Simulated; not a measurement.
**Frequency calculation of C3H6I2**

C3H6I2 (1,2-diiodopropane), computed with HF/STO-3G, RHF.

The geometry was optimised with HF/STO-3G. Figures and captions count atoms from 1; the log counts them from 0 in places.

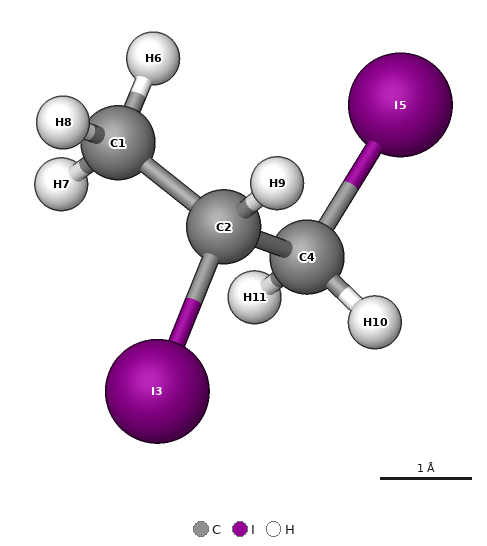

Fig. 1: The structure (ball-and-stick view, seen at a tilt; atoms are numbered from 1 in the order of the input). Bond lengths as drawn: C–C 1.55 Å, C–H 1.09 Å and C–I 2.13 to 2.15 Å.

The input
```yaml
crystal:
  periodic: [false, false, false]
  atoms:
    - symbol: C
      position_ang: [-1.121281, -0.578673, 0.423312]
    - symbol: C
      position_ang: [0.354938, -0.125763, 0.479484]
    - symbol: I
      position_ang: [1.655233, -1.809537, 0.777792]
    - symbol: C
      position_ang: [0.796750, 0.646692, -0.788982]
    - symbol: I
      position_ang: [-0.212627, 2.502974, -1.065338]
    - symbol: H
      position_ang: [-1.767520, 0.288006, 0.314424]
    - symbol: H
      position_ang: [-1.291578, -1.243602, -0.418032]
    - symbol: H
      position_ang: [-1.394235, -1.098326, 1.336215]
    - symbol: H
      position_ang: [0.492827, 0.517016, 1.348375]
    - symbol: H
      position_ang: [1.860066, 0.864648, -0.734306]
    - symbol: H
      position_ang: [0.627416, 0.036557, -1.672955]
basis:
  gaussian:
    orbitals: STO-3G
hamiltonian:
  xc: hf
phonons:
  temperatures:
    t_min: 298.15
    t_max: 298.15
    t_step: 1
```

Launched with:
```bash
dft run input.yaml --threads 1 --pin off --max-ram 3480MiB --events-out events.jsonl --progress --plain --runs-dir runs
```

Output
```
Functional definition: HF
  name "HF"
  exchange = exact_x
  correlation = 0
938 factors; integrals over basis functions are off by at most 1.5e-5 eV
mean field evaluation 1: about -375979.7665 eV, gradient 2.5e1 eV
mean field evaluation 2: about -375979.9352 eV, gradient 2.5e1 eV
mean field evaluation 4: about -375982.7250 eV, gradient 1.8e0 eV
mean field evaluation 8: about -375982.7438 eV, gradient 2.0e-4 eV
mean field -375982.74375116 eV, -13817.1109825980 hartree, gradient 9.9e-6 eV, S^2 0.000000; 0 other end points of the search recorded, 0 dependent functions left out
the calculation of the forces begins
reference -375982.74375116 eV, -13817.1109825980 hartree; 65, 65 occupied and 10, 10 virtual orbitals, 938 factors
these checks for a lower state are left out or cut short: stability, starts, cluster_reference, orbital_swaps, neighbouring_geometries, increment
938 factors; integrals over basis functions are off by at most 1.5e-5 eV
mean field evaluation 16: about -375982.7435 eV, gradient 1.4e-4 eV
mean field -375982.74353690 eV, -13817.1109747242 hartree, gradient 1.7e-6 eV, S^2 0.000000; 0 other end points of the search recorded, 0 dependent functions left out
[... from here on the field's lines of each further geometry are left out, up to the last ...]
the calculation of the forces begins
reference -375982.74364674 eV, -13817.1109787609 hartree; 65, 65 occupied and 10, 10 virtual orbitals, 938 factors
these checks for a lower state are left out or cut short: stability, starts, cluster_reference, orbital_swaps, neighbouring_geometries, increment
938 factors; integrals over basis functions are off by at most 1.5e-5 eV
mean field -375982.74364771 eV, -13817.1109787965 hartree, gradient 1.7e-6 eV, S^2 0.000000; 0 other end points of the search recorded, 0 dependent functions left out
the calculation of the forces begins
reference -375982.74364771 eV, -13817.1109787965 hartree; 65, 65 occupied and 10, 10 virtual orbitals, 938 factors
Total energy: -375982.74375116 eV, -13817.1109825980 hartree
Atom 0 at    -1.121281    -0.578673     0.423312 Å, force     0.000409    -0.000409    -0.000302 eV/Å
Atom 1 at     0.354938    -0.125763     0.479484 Å, force     0.000530    -0.000055     0.001691 eV/Å
Atom 2 at     1.655233    -1.809537     0.777792 Å, force    -0.000181     0.000177    -0.000139 eV/Å
Atom 3 at     0.796750     0.646692    -0.788982 Å, force    -0.000807    -0.000340    -0.000994 eV/Å
Atom 4 at    -0.212627     2.502974    -1.065338 Å, force    -0.000185     0.000469    -0.000067 eV/Å
Atom 5 at    -1.767520     0.288006     0.314424 Å, force    -0.000631     0.000687    -0.000425 eV/Å
Atom 6 at    -1.291578    -1.243602    -0.418032 Å, force    -0.000169     0.000056     0.000166 eV/Å
Atom 7 at    -1.394235    -1.098326     1.336215 Å, force     0.000261    -0.000135     0.000224 eV/Å
Atom 8 at     0.492827     0.517016     1.348375 Å, force    -0.000052    -0.000528    -0.000070 eV/Å
Atom 9 at     1.860066     0.864648    -0.734306 Å, force     0.000211    -0.000074     0.000009 eV/Å
Atom 10 at     0.627416     0.036557    -1.672955 Å, force     0.000615     0.000153    -0.000092 eV/Å
Dipole moment:    -0.086562    -0.028082     0.002609 e Å
Vibrations: 94.88 167.70 180.64 263.66 318.86 439.41 691.48 786.74 962.37 1072.53 1200.62 1259.36 1326.76 1419.64 1482.56 1540.10 1631.15 1728.92 1798.43 1820.59 1823.60 3573.96 3618.33 3656.64 3742.70 3752.63 3761.65 cm⁻¹, zero-point energy 2.734839 eV
```

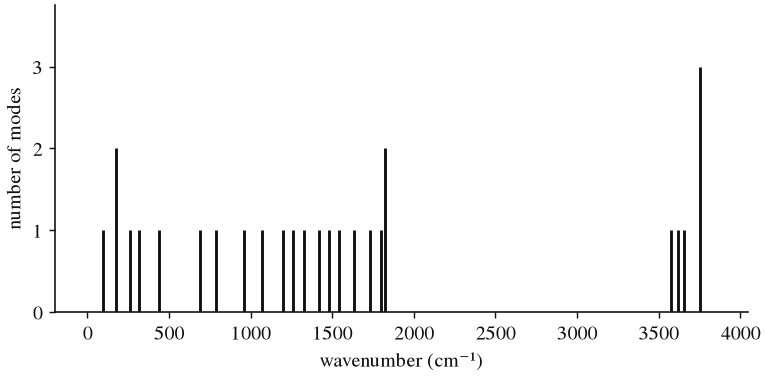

Fig. 2: Harmonic vibrational wavenumbers from the force constants; neighbouring modes closer than 17 cm⁻¹ are counted in one stick. 27 modes from 95 to 3762 cm⁻¹, none imaginary.

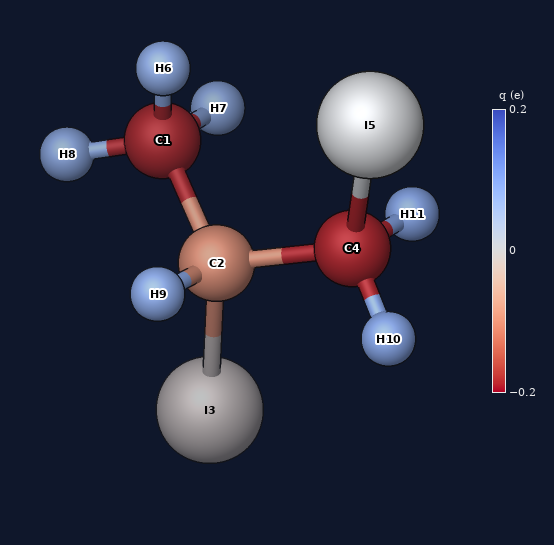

Fig. 3: Mulliken charges, as the colour of each atom (ball-and-stick view, seen at a tilt; atoms are numbered from 1 in the order of the input). By element: C −0.19 to −0.09, I −0.01 to 0.00 and H +0.07 to +0.09 e.

Key numbers

```csv
quantity,value
outcome,converged
total energy,−13817.110983 hartree
basis functions,75
largest force,0.002 eV/Å
zero-point energy,0.100503 hartree
dipole moment,0.44 D
"wavenumbers, lowest and highest",95 and 3762 cm⁻¹
hardware,"1 thread of Arm Neoverse V2, 24 GiB of memory available, shared host"
wall time,4 min
peak memory,0.22 GiB
```
